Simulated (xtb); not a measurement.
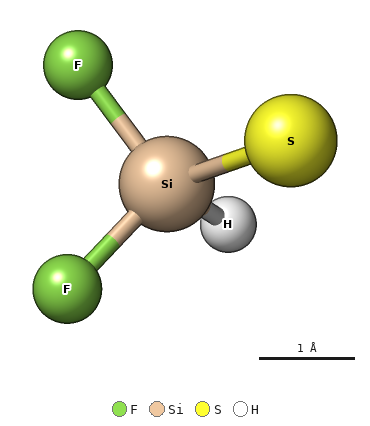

The structure as given in the input (ball-and-stick view, seen at a tilt).

# SiHSF2: molecular dynamics

- system: SiHSF2, multiplicity 2, SMILES F[SiH](F)[S]
- method: GFN2-xTB (xtb 6.7.1)

The geometry was optimised with GFN2-xTB.

## Input file (start.xyz)
```
5

F     -0.30022    -0.43497     1.48825
Si     0.12397    -0.02253     0.01046
F      0.06945     1.56724     0.07007
S     -1.31174    -0.73062    -1.36346
H      1.46844    -0.45292    -0.24672
```

## File detailed.inp
```
$md
   temp=200
   time=0.2
   step=0.5
   dump=20
   hmass=1
   shake=0
   nvt=false
$end
```

Hardware: 1 thread of Intel Xeon @ 2.50GHz (Skylake/Cascade Lake), 189 GiB of memory available, shared host.

Run as:
```bash
xtb start.xyz -I detailed.inp -u 1 --md | tee out.txt
```

## Log
```
* xtb version 6.7.1
   ID    Z sym.   atoms
    1    9 F      1, 3
    2   14 Si     2
    3   16 S      4
    4    1 H      5

           -------------------------------------------------
          |                Calculation Setup                |
           -------------------------------------------------

          program call               : xtb start.xyz -I detailed.inp -u 1 --md
          coordinate file            : start.xyz
          omp threads                :                     1

           -------------------------------------------------
          |                 G F N 2 - x T B                 |
           -------------------------------------------------

      * Hamiltonian:
        H0-scaling (s, p, d)           1.850000    2.230000    2.230000
        zeta-weighting                 0.500000
      * Dispersion:
        s8                             2.700000
        a1                             0.520000
        a2                             5.000000
        s9                             5.000000
      * Repulsion:
        kExp                           1.500000    1.000000
        rExp                           1.000000
      * Coulomb:
        alpha                          2.000000
        third order                    shell-resolved
        anisotropic                    true
        a3                             3.000000
        a5                             4.000000
        cn-shift                       1.200000
        cn-exp                         4.000000
        max-rad                        5.000000

          ...................................................
          :                      SETUP                      :
          :.................................................:
          :  # basis functions                  29          :
          :  # atomic orbitals                  27          :
          :  # shells                           11          :
          :  # electrons                        25          :
          :  max. iterations                   250          :
          :  Hamiltonian                  GFN2-xTB          :
          :  restarted?                      false          :
          :  GBSA solvation                  false          :
          :  PC potential                    false          :
          :  electronic temp.          300.0000000     K    :
          :  accuracy                    1.0000000          :
          :  -> integral cutoff          0.2500000E+02      :
          :  -> integral neglect         0.1000000E-07      :
          :  -> SCF convergence          0.1000000E-05 Eh   :
          :  -> wf. convergence          0.1000000E-03 e    :
          :  Broyden damping             0.4000000          :
          :  net charge                          0          :
          :  unpaired electrons                  1          :
          ...................................................

 iter      E             dE          RMSdq      gap      omega  full diag
   1    -15.0448854 -0.150449E+02  0.818E+00    6.93       0.0  T
   2    -15.0972021 -0.523167E-01  0.378E+00    5.81       1.0  T
   3    -15.0992210 -0.201897E-02  0.300E+00    6.28       1.0  T
   4    -15.1025775 -0.335646E-02  0.310E+00    6.01       1.0  T
   5    -15.1051020 -0.252447E-02  0.833E-01    5.92       1.0  T
   6    -15.1033496  0.175235E-02  0.978E-01    6.25       1.0  T
   7    -15.1055736 -0.222399E-02  0.135E-01    6.03       1.0  T
   8    -15.1055865 -0.128545E-04  0.686E-02    6.06       1.0  T
   9    -15.1055956 -0.913728E-05  0.148E-02    6.05       3.0  T
  10    -15.1055963 -0.654866E-06  0.190E-03    6.05      23.6  T
  11    -15.1055963 -0.312246E-08  0.250E-03    6.05      17.9  T
  12    -15.1055963 -0.124449E-08  0.970E-04    6.05      46.1  T
  13    -15.1055963 -0.418970E-09  0.362E-04    6.05     123.5  T

   *** convergence criteria satisfied after 13 iterations ***

         #    Occupation            Energy/Eh            Energy/eV
      -------------------------------------------------------------
         1        2.0000           -0.9132136             -24.8498
       ...           ...                  ...                  ...
         7        2.0000           -0.5491648             -14.9435
         8        2.0000           -0.5368879             -14.6095
         9        2.0000           -0.5293257             -14.4037
        10        2.0000           -0.5139281             -13.9847
        11        2.0000           -0.4542757             -12.3615
        12        1.5039           -0.4221295             -11.4867
        13        1.4961           -0.4221001             -11.4859 (HOMO)
        14                         -0.1998480              -5.4381 (LUMO)
        15                         -0.1996228              -5.4320
        16                         -0.1524142              -4.1474
        17                         -0.0732730              -1.9939
        18                         -0.0472600              -1.2860
       ...                                ...                  ...
        27                          0.9578932              26.0656
      -------------------------------------------------------------
                  HL-Gap            0.2222521 Eh            6.0478 eV
             Fermi-level           -0.3665444 Eh           -9.9742 eV

 SCC (total)                   0 d,  0 h,  0 min,  0.008 sec
 SCC setup                      ...        0 min,  0.000 sec (  1.150%)
 Dispersion                     ...        0 min,  0.000 sec (  0.306%)
 classical contributions        ...        0 min,  0.000 sec (  0.175%)
 integral evaluation            ...        0 min,  0.001 sec ( 10.975%)
 iterations                     ...        0 min,  0.005 sec ( 61.197%)
 molecular gradient             ...        0 min,  0.002 sec ( 23.769%)
 printout                       ...        0 min,  0.000 sec (  2.216%)

         :::::::::::::::::::::::::::::::::::::::::::::::::::::
         ::                     SUMMARY                     ::
         :::::::::::::::::::::::::::::::::::::::::::::::::::::
         :: total energy             -15.056387713411 Eh    ::
         :: gradient norm              0.000104927129 Eh/a0 ::
         :: HOMO-LUMO gap              6.047788732563 eV    ::
         ::.................................................::
         :: SCC energy               -15.105595925462 Eh    ::
         :: -> isotropic ES            0.039158994718 Eh    ::
         :: -> anisotropic ES         -0.000237103600 Eh    ::
         :: -> anisotropic XC         -0.002006457434 Eh    ::
         :: -> dispersion             -0.002829174060 Eh    ::
         :: repulsion energy           0.049208212051 Eh    ::
         :: add. restraining           0.000000000000 Eh    ::
         :: total charge              -0.000000000000 e     ::
         :::::::::::::::::::::::::::::::::::::::::::::::::::::

           -------------------------------------------------
          |                Property Printout                |
           -------------------------------------------------

    * Orbital Energies and Occupations

         #    Occupation            Energy/Eh            Energy/eV
      -------------------------------------------------------------
         1        2.0000           -0.9132136             -24.8498
         2        2.0000           -0.8326780             -22.6583
         3        2.0000           -0.7437634             -20.2388
         4        2.0000           -0.6575902             -17.8939
         5        2.0000           -0.5578800             -15.1807
         6        2.0000           -0.5532853             -15.0557
         7        2.0000           -0.5491648             -14.9435
         8        2.0000           -0.5368879             -14.6095
         9        2.0000           -0.5293257             -14.4037
        10        2.0000           -0.5139281             -13.9847
        11        2.0000           -0.4542757             -12.3615
        12        1.5039           -0.4221295             -11.4867
        13        1.4961           -0.4221001             -11.4859 (HOMO)
        14                         -0.1998480              -5.4381 (LUMO)
        15                         -0.1996228              -5.4320
        16                         -0.1524142              -4.1474
        17                         -0.0732730              -1.9939
        18                         -0.0472600              -1.2860
        19                         -0.0256168              -0.6971
        20                         -0.0208569              -0.5675
        21                         -0.0001286              -0.0035
        22                          0.0475410               1.2937
        23                          0.0564117               1.5350
        24                          0.4481963              12.1960
       ...                                ...                  ...
        27                          0.9578932              26.0656
      -------------------------------------------------------------
                  HL-Gap            0.2222521 Eh            6.0478 eV
             Fermi-level           -0.3665444 Eh           -9.9742 eV

     #   Z          covCN         q      C6AA      α(0)
     1   9 F        0.705    -0.236    11.628     4.026
     2  14 Si       3.213     0.621   132.814    24.123
     3   9 F        0.705    -0.236    11.628     4.026
     4  16 S        0.878    -0.126   144.336    20.321
     5   1 H        0.925    -0.023     3.491     2.922

 Mol. C6AA /au·bohr⁶  :       1000.341272
 Mol. C8AA /au·bohr⁸  :      45396.914159
 Mol. α(0) /au        :         55.418856

Wiberg/Mayer (AO) data.
largest (>0.10) Wiberg bond orders for each atom

 ---------------------------------------------------------------------------
     #   Z sym  total        # sym  WBO       # sym  WBO       # sym  WBO
 ---------------------------------------------------------------------------
     1   9 F    1.234 --     2 Si   1.122
     2  14 Si   4.150 --     3 F    1.122     1 F    1.122     4 S    1.041
                             5 H    0.865
     3   9 F    1.234 --     2 Si   1.122
     4  16 S    1.175 --     2 Si   1.041
     5   1 H    0.993 --     2 Si   0.865
 ---------------------------------------------------------------------------

Topologies differ in total number of bonds
Writing topology from bond orders to xtbtopo.mol

molecular dipole:
                 x           y           z       tot (Debye)
 q only:        0.496      -0.339      -0.349
   full:        0.715      -0.268      -0.192       2.001
molecular quadrupole (traceless):
                xx          xy          yy          xz          yz          zz
 q only:        1.604      -0.875      -0.633      -0.595      -0.005      -0.970
  q+dip:        2.629      -2.219      -0.553      -2.306      -0.712      -2.076
   full:        2.150      -1.835      -0.337      -1.991      -0.863      -1.813

           -------------------------------------------------
          | TOTAL ENERGY              -15.056387713411 Eh   |
          | GRADIENT NORM               0.000104927129 Eh/α |
          | HOMO-LUMO GAP               6.047788732563 eV   |
           -------------------------------------------------
           -------------------------------------------------
          |               Molecular Dynamics                |
           -------------------------------------------------
 trajectories on xtb.trj or xtb.trj.<n>

 MD time /ps        :    0.20
 dt /fs             :    0.50
 SCC accuracy       :    2.00
 temperature /K     :  200.00
 max steps          :   400
 block length (av.) :  5000
 dumpstep(trj) /fs  :   20.00    40
 dumpstep(coords)/fs: 1000.00  2000
 H atoms mass (amu) :     1
 # deg. of freedom  :    15
 SHAKE off
         time (ps)    <Epot>      Ekin   <T>   T     Etot       error
      0    0.00      0.00000   0.0152    0.    0.   -15.04119    0.0000
    200    0.10    -14.97634   0.0030  209.  127.   -15.04595   -0.0002
 average properties
 Epot               :  -15.013760565468196
 Epot (accurate SCC):  -15.051181864433577
 Ekin               :   5.0453322443706258E-003
 Etot               :  -15.008715233223827
 T                  :   212.42552217195816
 normal exit of md()

------------------------------------------------------------------------
------------------------------------------------------------------------
 total:
 *  cpu-time:     0 d,  0 h,  0 min,  3.037 sec
 * ratio c/w:     0.995 speedup
 SCF:
 *  cpu-time:     0 d,  0 h,  0 min,  0.008 sec
 * ratio c/w:     0.976 speedup
 MD:
 *  cpu-time:     0 d,  0 h,  0 min,  3.011 sec
 * ratio c/w:     0.995 speedup
```

## Standard error
```
normal termination of xtb
```

## Trajectory as extended XYZ (Å, eV, eV/Å), 10 frames, from step=0 to step=9
```
5
Properties=species:S:1:pos:R:3 step=0 time_fs=0.0 energy=-409.70518
F    -0.3002   -0.4350    1.4883
Si    0.1240   -0.0225    0.0105
F     0.0694    1.5672    0.0701
S    -1.3117   -0.7306   -1.3635
H     1.4684   -0.4529   -0.2467
5
Properties=species:S:1:pos:R:3 step=1 time_fs=20.0 energy=-409.59359
F    -0.2956   -0.4538    1.4860
Si    0.0945   -0.0043   -0.0133
F     0.0942    1.5778    0.0847
S    -1.3008   -0.7435   -1.3507
H     1.4851   -0.5916   -0.1046
5
Properties=species:S:1:pos:R:3 step=2 time_fs=40.0 energy=-409.51055
F    -0.3206   -0.4477    1.4832
Si    0.1355   -0.0091    0.0299
F     0.1109    1.5944    0.0895
S    -1.3276   -0.7648   -1.3750
H     1.3551   -0.2062   -0.5764
5
Properties=species:S:1:pos:R:3 step=3 time_fs=60.0 energy=-409.53355
F    -0.3117   -0.4378    1.4710
Si    0.1257    0.0027   -0.0241
F     0.0961    1.5794    0.1157
S    -1.3219   -0.7611   -1.3539
H     1.5589   -0.5551   -0.0052
5
Properties=species:S:1:pos:R:3 step=4 time_fs=80.0 energy=-409.59970
F    -0.3211   -0.4158    1.4411
Si    0.1339   -0.0254   -0.0085
F     0.0761    1.5697    0.1119
S    -1.3057   -0.7456   -1.3369
H     1.3667   -0.5001   -0.3475
5
Properties=species:S:1:pos:R:3 step=5 time_fs=100.0 energy=-409.50344
F    -0.3386   -0.4259    1.4973
Si    0.1621   -0.0247   -0.0019
F     0.0689    1.5550    0.0857
S    -1.3230   -0.7406   -1.3551
H     1.5987   -0.2098   -0.5158
5
Properties=species:S:1:pos:R:3 step=6 time_fs=120.0 energy=-409.51717
F    -0.2872   -0.4335    1.4624
Si    0.1393   -0.0290    0.0140
F     0.0525    1.5737    0.0654
S    -1.3174   -0.7315   -1.3554
H     1.3934   -0.5912    0.0946
5
Properties=species:S:1:pos:R:3 step=7 time_fs=140.0 energy=-409.55224
F    -0.2995   -0.4514    1.5292
Si    0.1164   -0.0252    0.0137
F     0.0578    1.5555    0.0318
S    -1.2951   -0.7180   -1.3546
H     1.4570   -0.4450   -0.5522
5
Properties=species:S:1:pos:R:3 step=8 time_fs=160.0 energy=-409.65270
F    -0.2719   -0.4368    1.5047
Si    0.1135   -0.0398    0.0428
F     0.0636    1.5642    0.0316
S    -1.3137   -0.7243   -1.3757
H     1.5011   -0.2780   -0.2268
5
Properties=species:S:1:pos:R:3 step=9 time_fs=180.0 energy=-409.60206
F    -0.2767   -0.4322    1.5293
Si    0.1360   -0.0195    0.0056
F     0.0477    1.5669    0.0555
S    -1.3184   -0.7323   -1.3766
H     1.4114   -0.7278   -0.0723
```

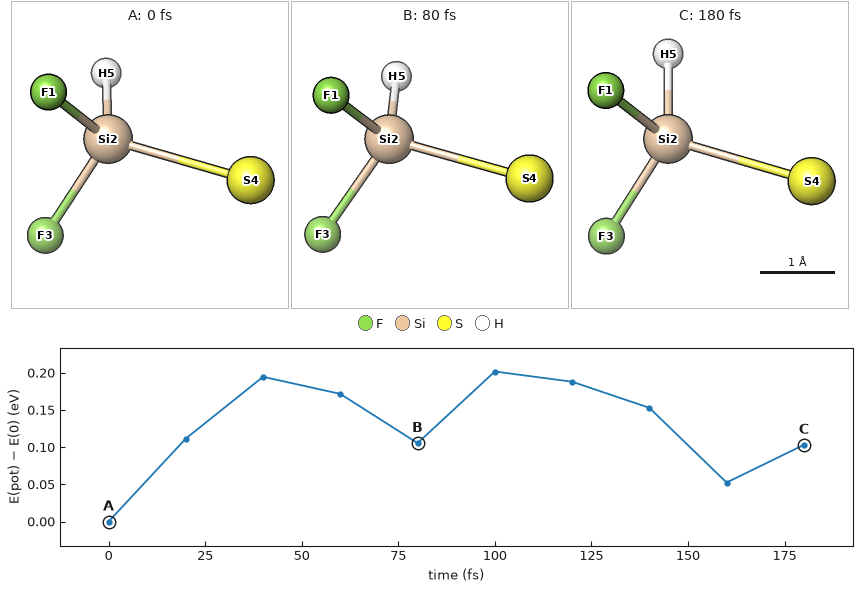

Frames of the molecular dynamics (ball-and-stick, seen at a tilt) above the curves, on which the letters mark them. The trajectory kept here has 10 frames over 180 fs. The potential energy ends 0.103 eV above its first value. After an unweighted best fit of the last frame on the first, the root-mean-square displacement is 0.11 Å.

## Summary

| quantity | value |
| --- | --- |
| outcome | finished |
| trajectory | 10 frames kept, 180 fs |
| electrons treated | 25 |
| potential energy (first step) | −15.056388 hartree |
| dispersion energy (first step) | −0.002829 hartree |
| basis functions (first step) | 29 |
| wall time | 3.1 s |
| peak memory | 0.071 GiB |

Settings chosen away from the usual ones: method = gfn2-xtb; task = md; geo = {"prev": "A"}; x = {"md_temperature": 200, "md_time": 0.2, "time_step": 0.5, "md_dump": 20, "hydrogen_mass": 1, "shake": 0, "nvt": "false"}. The record of the run, not the program, notes: no spin polarisation: high-spin states lie too high. So short a trajectory is not equilibrated.
